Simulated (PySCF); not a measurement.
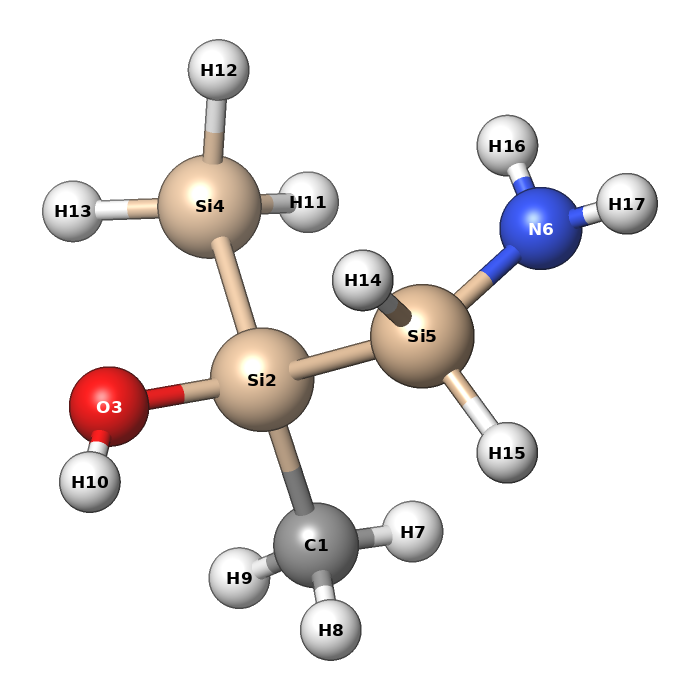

The computed structure is the end point of a GFN2-xTB optimisation. No frequency run is at hand to confirm it as a minimum. Properties computed with B3LYP/pcJ-1 indirect spin-spin coupling, non-relativistic, gas phase (PySCF 2.14.0). Isotopes: 13C, 1H, 15N, 17O, 29Si.

Give the spin–spin coupling constants of these pairs, with the number of bonds between them: Si4/H11, Si4/H12, Si5/N6, Si5/H14, N6/H17, N6/H15, Si2/H17, Si4/H8, Si4/N6, Si4/H9, Si5/H12, Si5/H8, Si5/H11.

```tsv
pair	bonds apart	J (Hz)
Si4, H11	1	−184.8
Si4, H12	1	−183.9
Si5, N6	1	6.6
Si5, H14	1	−190.9
N6, H17	1	−75.9
N6, H15	2	−6.1
Si2, H17	3	−13.7
Si4, H8	3	−11.1
Si4, N6	3	−1.1
Si4, H9	3	−1.2
Si5, H12	3	1.1
Si5, H8	3	−1.6
Si5, H11	3	−1.6
```

The geometry is semi-empirical. Around Si such bond lengths and angles can be off by a tenth of an ångström or more and by several degrees, and values that hang on the shape move with them.

Cost: the B3LYP/pcJ-1 indirect spin-spin coupling run behind this (17 atoms in its input) took 2.2 min of wall time on one thread of Arm Neoverse V2, with a peak memory of 1.2 GiB. The host was shared, so the time is rough.
